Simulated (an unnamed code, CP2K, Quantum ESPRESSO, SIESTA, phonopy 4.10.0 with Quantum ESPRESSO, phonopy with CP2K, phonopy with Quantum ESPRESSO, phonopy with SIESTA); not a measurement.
**SnO2 (P-3m1): modes at Γ in several programs**

Is this structure of SnO2 (P-3m1) stable at the zone centre, and do the programs agree?

Calculated with Quantum ESPRESSO 7.5; DFT LDA, scalar-relativistic, plane waves, PseudoDojo norm-conserving pseudopotentials (first level).

## 1. Starting point

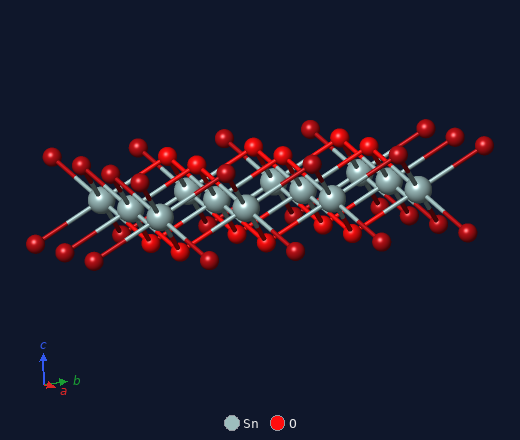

Start, viewed slightly off an axis; tin teal, oxygen red. 2×3×1 cells are drawn. Some periodic images of atoms are drawn too.

The cell holds 3 atoms: 1 Sn and 2 O. Cell: a = 3.320 Å, b = 3.320 Å, c = 20.000 Å, α = 90.0°, β = 90.0°, γ = 120.0°. Vacuum lies along c.

## 2. A first look

A cheap run with smearing and empty bands tells whether the crystal has a gap, which sets the smearing width and the k meshes later on.

This step: DFT LDA, scalar-relativistic, plane waves, PAW; PAW set soft_1 (unnamed code).

input.yaml

```yaml
crystal:
  lattice:
    - [3.32, 0.0, 0.0]
    - [-1.66, 2.8752, 0.0]
    - [0.0, 0.0, 20.0]
  atoms:
    - { symbol: Sn, position: [0.0, 0.0, 0.5] }
    - { symbol: O, position: [0.333333, 0.666667, 0.55635] }
    - { symbol: O, position: [0.666667, 0.333333, 0.44365] }
kpoints:
  mp_grid: { grid: [6, 6, 1] }
hamiltonian:
  xc: lda
  pseudopotentials: { kind: paw, paw: { folder: soft_1 }, xc_functional: pbe }
scf:
  occupations: { method: gaussian, width: 0.1 }
output:
  forces: true
  stress: true
  eigenvalues: true
```

Started as:

```bash
> dft run input.yaml --threads 2 --pin off --max-ram 5120MiB --backend cpu --events-out ev --progress --plain --runs-dir out
```

Numbers of over 12 decimals in the logs are rounded to 6 here.

The program printed:

```text
Warning: the atoms were moved onto the symmetric positions of the space group found under crystal.symmetry.tolerance 1.0e-5 (fractional; no operation is sought that the atoms, as they stand in a round, miss by more than twice it, and no atom is moved by as much as it), and the run uses the moved positions. Before a round's move an operation carried an atom to 3.32e-6 Å from where it should land, the largest such dist [...]
Engine: dft, aarch64-unknown-linux-gnu
Pseudopotentials: kind: paw
Pseudopotential: Sn, paw, valence charge 14, recommended cutoff 420 eV (normal), soft_1/Sn.paw
Pseudopotential: O, paw, valence charge 6, recommended cutoff 420 eV (normal), soft_1/O.paw
Functional definition: SPW92
  exchange = slater_x
  correlation = pw_c
Crystal: 3 atoms, lattice volume = 190.913 Å³
Basis set: ecut = 420 eV, 3823 PW (Γ)
Bands: 17, of which v1, the nominal top of the filled ones, is band 13 counted from 1 (12 counted from 0)
[...]
E_core_change = 0.618734  (= ΣΔE_core)
  E_smearing   = -0.000000  (= −TS)
  E_closure    = -0.000000  (closes the sum)
  Σ components = -6988.854528   (vs F -6988.854528, Δ=0.00e0)
--- Forces (eV/Å), atoms counted from 1 ---
  atom   1  Sn     0.00000000     0.00000000     0.00000000
  atom   2  O     -0.00000000     0.00000000    -2.25156523
  atom   3  O      0.00000000    -0.00000000     2.25156523
  max |Σ_I F_I| component: 1.85e-17 eV/Å
--- Stress (GPa, compression-positive) ---
       -5.629998      -0.000000      -0.000000
        0.000000      -5.629998       0.000000
       -0.000000       0.000000      -4.262166
  P = ⅓ Tr σ = -5.1741 GPa (-51.741 kbar)
--- Band table (eV; the first three rows and the last of 7) ---
  k-point 0: bands = [... 9 lower, -6.4249, -6.0877, -6.0877, -5.8829, -3.5938, -0.5325, 3.0384, 3.1786]
  k-point 1: bands = [... 9 lower, -6.8816, -6.5197, -5.9547, -5.7106, -2.6847, 0.3898, 2.9639, 3.6544]
  k-point 2: bands = [... 9 lower, -7.5253, -6.7310, -5.9125, -5.6401, -1.6718, 0.9768, 3.0213, 4.8601]
  k-point 6: bands = [... 9 lower, -8.6201, -7.8258, -5.7293, -5.7293, -0.8427, 2.9866, 2.9866, 3.5626]
[key lines of the parts left out:]
SCF converged after 8 iterations
Free energy (F): -6988.854528 eV
Fermi energy:    -4.582188 eV
```

It took 1.5 s on 2 threads of Arm Neoverse V1, shared host; peak memory 0.34 GiB; 2.2 s of CPU time.

Worked out from the results:

```yaml
gap_on_the_k_mesh: 1.989 eV
area_per_atom: 3.182 Å²
```

A gap of 2.0 eV opens on this mesh, so the crystal is taken as an insulator.

## 3. The level's own cell, Quantum ESPRESSO LDA

A level has its own equilibrium cell, which is sought here; levels that aren't relaxed below take the first one's cell. Plane waves with PseudoDojo NC potentials: the basis doesn't move with the atoms and converges with the cutoff.

This step: DFT LDA, scalar-relativistic, plane waves, PseudoDojo norm-conserving pseudopotentials (Quantum ESPRESSO 7.5).

relax.py

```python
import os
import numpy as np
from ase.io import read, write
from ase.calculators.espresso import Espresso, EspressoProfile
from ase.constraints import FixSymmetry
from ase.optimize import BFGS
from ase.filters import FrechetCellFilter

def calculator(label):
    return Espresso(profile=EspressoProfile(command='mpirun -n 2 pw.x -nk 2', pseudo_dir=os.path.abspath('pseudo')), directory=label,
                    pseudopotentials={'Sn': 'Sn.upf', 'O': 'O.upf'}, kpts=(9, 9, 1),
                    input_data=dict(ecutwfc=88.0, ecutrho=352.0, occupations='smearing', smearing='gaussian', degauss=0.002, conv_thr=1e-10,
                                    mixing_beta=0.7, electron_maxstep=200, tprnfor=True, tstress=True))

atoms = read('POSCAR')
atoms.set_constraint(FixSymmetry(atoms, symprec=1e-3))
atoms.calc = calculator('relax')
opt = BFGS(FrechetCellFilter(atoms, mask=[1, 1, 0, 0, 0, 1]), trajectory='relax.traj')
if not opt.run(fmax=0.002, steps=80):
    raise RuntimeError('relaxation not converged')
print('cell', atoms.cell.cellpar().round(4), 'volume per atom', round(atoms.get_volume() / len(atoms), 4))
```

POSCAR

```
Sn O 
 1.0000000000000000
     3.3199999999999998    0.0000000000000000    0.0000000000000000
    -1.6599999999999999    2.8752000000000000    0.0000000000000000
     0.0000000000000000    0.0000000000000000   20.0000000000000000
 Sn  O  
   1   2
Direct
  0.0000000000000000  0.0000000000000000  0.5000000000000000
  0.3333330000000000  0.6666670000000000  0.5563500000000000
  0.6666670000000001  0.3333330000000000  0.4436500000000000
```

Started as:

```bash
> python relax.py
```

The program printed:

```text
[clock times left out]
Step          Energy          fmax
BFGS:    0    -3036.008889        2.220695
BFGS:    1    -3036.261895        1.826712
BFGS:    2    -3036.582972        1.064818
BFGS:    3    -3036.665936        0.238725
BFGS:    4    -3036.671024        0.027503
BFGS:    5    -3036.671072        0.004862
BFGS:    6    -3036.671073        0.004114
BFGS:    7    -3036.671078        0.000321
cell [  3.1753   3.1753  20.      90.      90.     120.    ] volume per atom 58.2131
```

The steps of the relaxation:

| step | energy less that of the first step (eV) | largest force (eV/Å) | volume (Å³) |
| --- | --- | --- | --- |
| 1 | 0.0000 | 2.2207 | 190.91 |
| 2 | -0.2530 | 1.8267 | 186.99 |
| 3 | -0.5741 | 1.0400 | 169.61 |
| 4 | -0.6570 | 0.2387 | 175.82 |
| 5 | -0.6621 | 0.0275 | 174.68 |
| 6 | -0.6622 | 0.0036 | 174.56 |
| 7 | -0.6622 | 0.0035 | 174.57 |
| 8 | -0.6622 | 0.0002 | 174.64 |

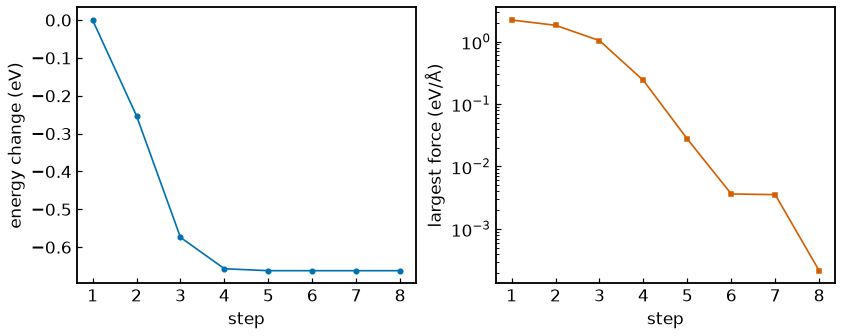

Energy and largest force along the relaxation.

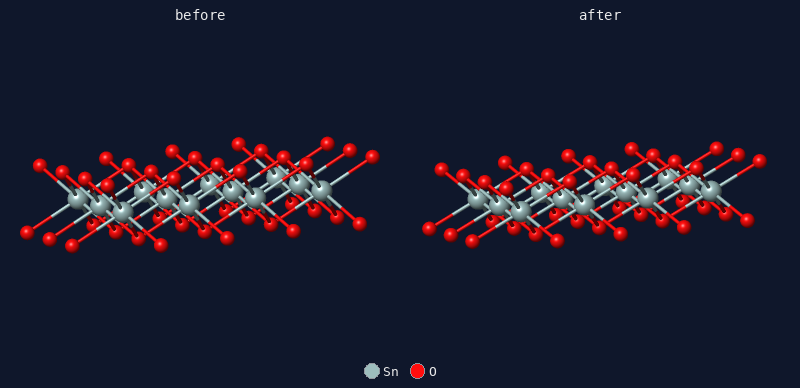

Before and after, at one scale.

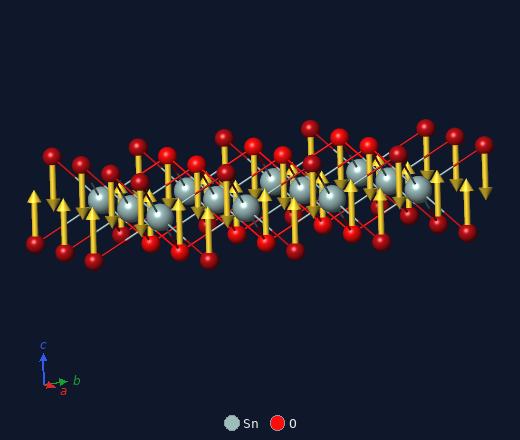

Displacements in the relaxation, exaggerated, measured against the changing cell; the longest in the cell stands for 0.14 Å. 2×3×1 cells are drawn. Some periodic images of atoms are drawn too.

| cell as run | before | after | change |
| --- | --- | --- | --- |
| a (Å) | 3.320 | 3.175 | -4.4 % |
| b (Å) | 3.320 | 3.175 | -4.4 % |

The atoms that moved most (Å, along periodic axes as changes of fractional coordinates times the final cell, across vacuum about the mean position):

| atom | dx | dy | dz | length |
| --- | --- | --- | --- | --- |
| O3 | 0.000 | 0.000 | 0.138 | 0.138 |
| O2 | 0.000 | 0.000 | -0.138 | 0.138 |

Final coordinates:

```
Sn O
1.0
     3.17534    0.00000    0.00000
    -1.58767    2.74993    0.00000
     0.00000    0.00000   20.00000
Sn O
1 2
Cartesian
  0.0000 0.0000 10.0000
  0.0000 1.8333 10.9895
  1.5877 0.9166 9.0105
```

Numbers from this step:

```
area per atom : 2.911 Å²
```

The cutoff is raised for this step, since the stress converges more slowly than the forces and a low one would shrink the cell.

## 4. Displaced cells, Quantum ESPRESSO LDA (own cell)

At the zone centre all cells move alike, so single atoms of the unit cell are moved, by 0.02 Å along the few directions that symmetry leaves unlike. In this tall cell the chosen directions point almost along c, so the in-plane shifts are only some thousandths of an Å and the in-plane and shear modes carry more noise.

forces.py

```python
import os
import numpy as np
from ase.io import read, write
from ase.calculators.espresso import Espresso, EspressoProfile
from glob import glob

def calculator(label):
    return Espresso(profile=EspressoProfile(command='mpirun -n 2 pw.x -nk 2', pseudo_dir=os.path.abspath('pseudo')), directory=label,
                    pseudopotentials={'Sn': 'Sn.upf', 'O': 'O.upf'}, kpts=(9, 9, 1),
                    input_data=dict(ecutwfc=72.0, ecutrho=288.0, occupations='smearing', smearing='gaussian', degauss=0.002, conv_thr=1e-10,
                                    mixing_beta=0.7, electron_maxstep=200, tprnfor=True, tstress=False))

forces = []
for name in sorted(glob('POSCAR-*')):
    atoms = read(name, format='vasp')
    atoms.calc = calculator(name.replace('POSCAR', 'disp'))
    forces.append(atoms.get_forces())
    print(name, 'energy', round(atoms.get_potential_energy(), 6), 'eV  largest force', round(float(abs(forces[-1]).max()), 5), 'eV/A', flush=True)
np.save('forces.npy', np.array(forces))
```

POSCAR

```
Sn O 
 1.0000000000000000
     3.1753429978470087    0.0000000000000000    0.0000000000000000
    -1.5876714989235043    2.7499277018645456    0.0000000000000000
     0.0000000000000000    0.0000000000000000   20.0000000000000000
 Sn  O  
   1   2
Direct
  0.0000000000000000  0.0000000000000000  0.5000000000000000
  0.3333333333333333  0.6666666666666666  0.5494727000000000
  0.6666666666666666  0.3333333333333333  0.4505273000000000
```

displace.py

```python
import phonopy
from phonopy.interface.calculator import read_crystal_structure, write_supercells_with_displacements

cell, info = read_crystal_structure('POSCAR', interface_mode='vasp')
ph = phonopy.Phonopy(cell, supercell_matrix=[1, 1, 1], primitive_matrix='P')
ph.generate_displacements(distance=0.02)
write_supercells_with_displacements('vasp', ph.supercell, ph.supercells_with_displacements)
ph.save('phonopy_disp.yaml')
print(len(ph.supercells_with_displacements), 'displaced supercells of', len(ph.supercell), 'atoms')
```

Started as:

```bash
> python displace.py
> python forces.py
```

The program printed:

```text
POSCAR-001 energy -3036.645961 eV  largest force 0.5349 eV/A
POSCAR-002 energy -3036.648488 eV  largest force 0.2778 eV/A
POSCAR-003 energy -3036.6486 eV  largest force 0.27479 eV/A
```

The largest force components lie between 0.27 and 0.53 eV/Å.

## 5. Force constants by phonopy, Quantum ESPRESSO LDA (own cell)

Forces over shifts give the constants, symmetry fills in the rest, and the drift of the forces is removed so that the acoustic modes vanish at Γ.

phonons.py

```python
import numpy as np
import phonopy

ph = phonopy.load('phonopy_disp.yaml', produce_fc=False, is_nac=False)
f = np.load('forces.npy')
ph.forces = f - f.mean(axis=1, keepdims=True)
ph.produce_force_constants()
ph.symmetrize_force_constants()
ph.run_qpoints([[0, 0, 0]])
print('THz', np.round(ph.qpoints.frequencies[0], 3))
ph.set_irreps([0, 0, 0], degeneracy_tolerance=0.05)
ph.show_irreps()
```

Started as:

```bash
> python phonons.py
```

The program printed:

```text
THz [-0.    -0.     0.    12.499 12.499 13.833 13.833 14.85  16.204]

-------------------------------
  Irreducible representations
-------------------------------
q-point: [0. 0. 0.]
Point group: -3m
Point group at q-point: -3m

Original rotation matrices:

     1         2         3         4         5         6
 --------  --------  --------  --------  --------  --------
  1  0  0  -1  0  0   0 -1  0   0  1  0  -1  1  0   1 -1  0
  0  1  0   0 -1  0   1 -1  0  -1  1  0  -1  0  0   1  0  0
  0  0  1   0  0 -1   0  0  1   0  0 -1   0  0  1   0  0 -1

     7         8         9        10        11        12
 --------  --------  --------  --------  --------  --------
  0  1  0   0 -1  0   1 -1  0  -1  1  0  -1  0  0   1  0  0
  1  0  0  -1  0  0   0 -1  0   0  1  0  -1  1  0   1 -1  0
  0  0 -1   0  0  1   0  0 -1   0  0  1   0  0 -1   0  0  1

Transformation matrix:

 1.000 -0.000  0.000
 0.000  1.000  0.000
 0.000  0.000  1.000

Rotation matrices after transformation matrix:

     E         i        C3        S6        C3        S6
 --------  --------  --------  --------  --------  --------
  1  0  0  -1  0  0   0 -1  0   0  1  0  -1  1  0   1 -1  0
  0  1  0   0 -1  0   1 -1  0  -1  1  0  -1  0  0   1  0  0
  0  0  1   0  0 -1   0  0  1   0  0 -1   0  0  1   0  0 -1

    C2'       sgd       C2'       sgd       C2'       sgd
 --------  --------  --------  --------  --------  --------
  0  1  0   0 -1  0   1 -1  0  -1  1  0  -1  0  0   1  0  0
  1  0  0  -1  0  0   0 -1  0   0  1  0  -1  1  0   1 -1  0
  0  0 -1   0  0  1   0  0 -1   0  0  1   0  0 -1   0  0  1

Character table:

  1 (  -0.000): Not found. Try adjusting tolerance value in IRREPS.
    ( 3,   0.0) ( 3, 180.0) ( 0,   0.0) ( 0,   0.0) ( 0,   0.0) ( 0,   0.0)
    ( 1, 180.0) ( 1,   0.0) ( 1, 180.0) ( 1,   0.0) ( 1, 180.0) ( 1,   0.0)

  4 (  12.499): Eu
    ( 2,   0.0) ( 2, 180.0) ( 1, 180.0) ( 1,   0.0) ( 1, 180.0) ( 1,   0.0)
    ( 0,   0.0) ( 0,   0.0) ( 0,   0.0) ( 0,   0.0) ( 0,   0.0) ( 0,   0.0)

  6 (  13.833): Eg
    ( 2,   0.0) ( 2,   0.0) ( 1, 180.0) ( 1, 180.0) ( 1, 180.0) ( 1, 180.0)
    ( 0,   0.0) ( 0,   0.0) ( 0,   0.0) ( 0,   0.0) ( 0,   0.0) ( 0,   0.0)

  8 (  14.850): A1g
    ( 1,   0.0) ( 1,   0.0) ( 1,   0.0) ( 1,   0.0) ( 1,   0.0) ( 1,   0.0)
    ( 1,   0.0) ( 1,   0.0) ( 1,   0.0) ( 1,   0.0) ( 1,   0.0) ( 1,   0.0)

  9 (  16.204): A2u
    ( 1,   0.0) ( 1, 180.0) ( 1,   0.0) ( 1, 180.0) ( 1,   0.0) ( 1, 180.0)
    ( 1, 180.0) ( 1,   0.0) ( 1, 180.0) ( 1,   0.0) ( 1, 180.0) ( 1,   0.0)
```

Numbers from this step:

```yaml
highest_optical_zone_centre_mode_no_lo_to_term: 540.5 cm⁻¹
lowest_optical_zone_centre_mode: 416.9 cm⁻¹
```

No LO-TO term; unit eigenvectors of the mass-weighted matrix. The modes at Γ (shares of kinetic energy by element, %):

| mode | frequency (cm⁻¹) | Sn % | O % |
| --- | --- | --- | --- |
| 1 | 0.0 | 79 | 21 |
| 2 | 0.0 | 79 | 21 |
| 3 | 0.0 | 79 | 21 |
| 4 | 416.9 | 21 | 79 |
| 5 | 416.9 | 21 | 79 |
| 6 | 461.4 | 0 | 100 |
| 7 | 461.4 | 0 | 100 |
| 8 | 495.3 | 0 | 100 |
| 9 | 540.5 | 21 | 79 |

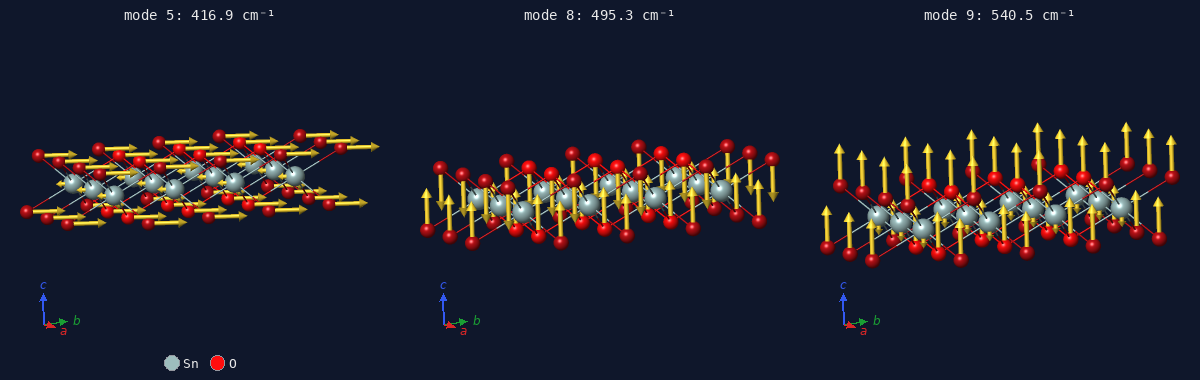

Displacement patterns of modes 5, 8 and 9 at Γ; arrows are exaggerated. 2×3×1 cells are drawn. Some periodic images of atoms are drawn too.

The lowest optical mode at Γ lies at 417 cm⁻¹.

## 6. Relaxing the atoms, SIESTA LDA TZP

The cell is kept, and the atoms are brought to rest at this level, so that the force constants belong to its own geometry. Strictly confined atomic orbitals (TZP) keep the basis small; forces then carry an error of the basis and a ripple from the real-space grid.

This step: DFT LDA, numerical atomic orbitals (TZP), PseudoDojo norm-conserving pseudopotentials converted to PSML (SIESTA 5.4.2).

relax.py

```python
import os
import numpy as np
from ase.io import read, write
from ase.units import Rydberg
from ase.calculators.siesta import Siesta
from ase.calculators.siesta.parameters import Species
from ase.constraints import FixSymmetry
from ase.optimize import BFGS

def calculator(label):
    return Siesta(label='siesta', directory=label, command='mpirun -n 2 siesta < PREFIX.fdf > PREFIX.out', xc='PW92', basis_set='TZP',
                  energy_shift=0.002 * Rydberg, mesh_cutoff=800 * Rydberg, spin='non-polarized', pseudo_path=os.path.abspath('pseudo'), symlink_pseudos=True,
                  species=[Species(symbol=e, basis_set='TZP', pseudopotential=e + '.psml') for e in ['Sn', 'O']],
                  fdf_arguments={'kgrid.MonkhorstPack': ['9 0 0 0.0', '0 9 0 0.0', '0 0 1 0.0'], 'SCF.DM.Tolerance': 1e-6, 'MaxSCFIterations': 200, 'SCF.MustConverge': True,
                                 'ElectronicTemperature': '0.01 eV', 'SCF.Mixer.Weight': 0.2, 'SCF.Mixer.History': 8, 'Diag.ParallelOverK': True,
                                 'Grid.CellSampling': ['0.5 0.5 0.0', '0.5 0.0 0.5', '0.0 0.5 0.5']})

atoms = read('POSCAR')
atoms.set_constraint(FixSymmetry(atoms, symprec=1e-3))
atoms.calc = calculator('relax')
opt = BFGS(atoms, trajectory='relax.traj')
if not opt.run(fmax=0.002, steps=80):
    raise RuntimeError('relaxation not converged')
print('cell', atoms.cell.cellpar().round(4), 'volume per atom', round(atoms.get_volume() / len(atoms), 4))
```

POSCAR is that of step 4.

Started as:

```bash
> python relax.py
```

The program printed:

```text
[clock times left out]
Step          Energy          fmax
BFGS:    0    -3035.626795        0.446599
BFGS:    1    -3035.631885        0.351137
BFGS:    2    -3035.640188        0.004860
BFGS:    3    -3035.640190        0.000029
cell [  3.1753   3.1753  20.      90.      90.     120.    ] volume per atom 58.2131
```

The steps of the relaxation:

| step | energy less that of the first step (eV) | largest force (eV/Å) |
| --- | --- | --- |
| 1 | 0.0000 | 0.4466 |
| 2 | -0.0051 | 0.3511 |
| 3 | -0.0134 | 0.0049 |
| 4 | -0.0134 | 0.0000 |

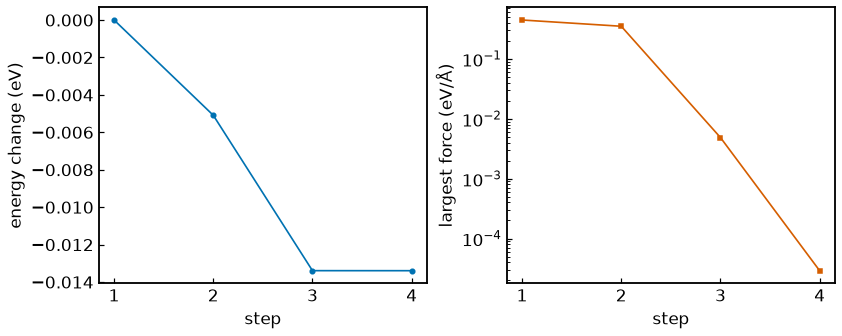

Energy and largest force along the relaxation.

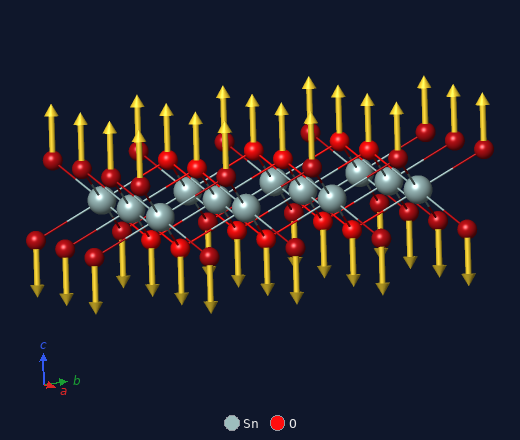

Displacements in the relaxation, exaggerated; the longest in the cell stands for 0.03 Å. 2×3×1 cells are drawn. Some periodic images of atoms are drawn too.

The atoms that moved most (Å):

| atom | dx | dy | dz | length |
| --- | --- | --- | --- | --- |
| O3 | 0.000 | 0.000 | -0.030 | 0.030 |
| O2 | 0.000 | 0.000 | 0.030 | 0.030 |

The relaxed structure:

```
CELL_PARAMETERS angstrom
3.17534 0.00000 0.00000
-1.58767 2.74993 0.00000
0.00000 0.00000 20.00000
ATOMIC_POSITIONS crystal
Sn 0.00000 0.00000 0.50000
O 0.33333 0.66667 0.55098
O 0.66667 0.33333 0.44902
```

The free energy falls by 4.5 meV an atom, and the optimiser's largest gradient ends at 2.9e-5 eV/Å.

(Part 1 of 2 ends here.)

[Host names and launcher messages were left out of these logs when they were recorded.]

[Logs are printed without paths, hosts, clocks, repeated set-up lines and the standing remarks that a program may print on its own settings, such as how far it seeks lower states.]

[Hosts, paths, dates, database ids (printed as entryN), source tags and the programs' standing remarks are cut or masked in the printed files.]
